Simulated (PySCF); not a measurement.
**NMR shielding calculation of C$_{4}$H$_{13}$AsB (charge +1)**

- system: C$_{4}$H$_{13}$AsB, charge +1, SMILES BC[As+](C)(C)C
- method: GIAO LDA/def2-SVP NMR shielding, non-relativistic, gas phase (PySCF 2.14.0)

Some settings of this run were made unusual or wrong on purpose. The geometry comes from this level: GFN2-xTB. Figures and captions count atoms from 1; the log counts them from 0 in places.

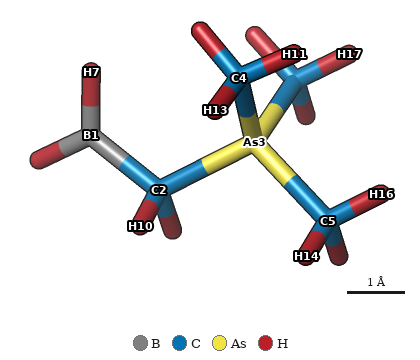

Figure 1. The structure as given in the input (stick view, seen at an oblique angle; atoms are numbered from 1 in the order of the input). Bond lengths as drawn: As–C 1.93 to 1.95 Å, B–C 1.58 Å, B–H 1.16 to 1.17 Å and C–H 1.09 to 1.10 Å.

### The input
```
{"job": {"kind": "nmr", "xc": "LDA", "basis": "def2-SVP", "pop": true, "scf": {"conv": 0.01, "max_cycle": 69}}, "charge": 1, "multiplicity": 1}
B      2.502783     0.799673    -0.345614
C      1.264635     0.142235    -1.068847
As    -0.345769    -0.122452     0.002026
C     -0.977690     1.542747     0.760331
C     -1.740501    -0.869757    -1.117590
C      0.002020    -1.352845     1.453453
H      2.362255     1.372135     0.664864
H      3.549951     0.720969    -0.848446
H      1.506706    -0.813920    -1.545585
H      0.984094     0.816012    -1.890860
H     -1.902476     1.362487     1.313654
H     -0.226287     1.946880     1.441364
H     -1.170688     2.269273    -0.031649
H     -1.962927    -0.192925    -1.945441
H     -1.419422    -1.833015    -1.520198
H     -2.645207    -1.016104    -0.523461
H     -0.908248    -1.503347     2.039029
H      0.334661    -2.314313     1.056270
H      0.782309    -0.944483     2.099238
```

The first line tells a small driver script what to run in PySCF; the rest is the geometry in Å.

Machine: 1 CPU thread, shared host.

Run as:
```bash
OMP_NUM_THREADS=1 python <driver script> task.json out
```

### What the program printed
```
final grid: 138952 points
cycle   1  E = -2415.0739833438  dE = -4.196e-01  |g| = 7.398e-01  |ddm| = 4.224e+00
cycle   2  E = -2414.9178141992  dE =  1.562e-01  |g| = 1.106e+00  |ddm| = 1.646e+00
cycle   3  E = -2415.1897842292  dE = -2.720e-01  |g| = 5.436e-02  |ddm| = 1.087e+00
cycle   4  E = -2415.1904490520  dE = -6.648e-04  |g| = 2.863e-02  |ddm| = 1.124e-01
converged SCF energy = -2415.1904490520

GIAO shielding tensors (ppm)
atom      isotropic    diamagn.    paramagn.     s11        s22        s33       span
  0 B       12.983     199.776    -186.793    -53.352    -48.017    140.318    193.671
  1 C      152.965     249.635     -96.670    133.989    152.337    172.568     38.579
  2 As    1216.548    2882.182   -1665.635   1195.350   1217.471   1236.822     41.473
  3 C      180.344     251.469     -71.124    165.456    173.410    202.166     36.710
  4 C      176.236     250.775     -74.539    162.680    165.817    200.211     37.531
  5 C      178.235     251.401     -73.166    165.143    168.284    201.278     36.135
  6 H       22.513      31.266      -8.753     12.372     26.018     29.150     16.778
  7 H       22.254      28.819      -6.565     15.532     25.186     26.046     10.514
  8 H       27.663      29.764      -2.101     22.159     25.593     35.237     13.077
  9 H       28.657      29.471      -0.814     22.514     26.911     36.546     14.032
 10 H       29.193      29.203      -0.011     24.068     26.515     36.996     12.927
 11 H       28.818      30.376      -1.558     23.315     26.062     37.078     13.764
 12 H       29.380      29.832      -0.452     23.826     26.379     37.936     14.110
 13 H       29.109      29.229      -0.120     24.203     26.102     37.022     12.820
 14 H       29.111      29.210      -0.099     24.134     26.175     37.024     12.890
 15 H       29.100      28.691       0.409     23.738     26.456     37.106     13.368
 16 H       29.270      29.223       0.046     24.076     26.429     37.303     13.226
 17 H       29.404      29.833      -0.429     24.019     26.513     37.680     13.661
 18 H       29.368      30.430      -1.062     23.950     26.702     37.453     13.503
```

### What the run reported

- outcome: converged
- total energy: −2415.190449 hartree
- HOMO: −11.95 eV
- LUMO: −6.97 eV
- isotropic shielding, B: 13.0 ppm
- isotropic shielding, C: 153.0 to 180.3 ppm
- isotropic shielding, As: 1216.5 ppm
- isotropic shielding, H: 22.3 to 29.4 ppm
- wall time: 16 s
- peak memory: 0.68 GiB

Some settings of this run were drawn to be unusual or wrong. It converged; results that depend on the unusual settings are not reference values. Spin–orbit coupling is left out, which matters for the heavy atoms.

Hardware used: one thread of Intel Xeon Platinum 8488C. The machine was shared with other jobs.
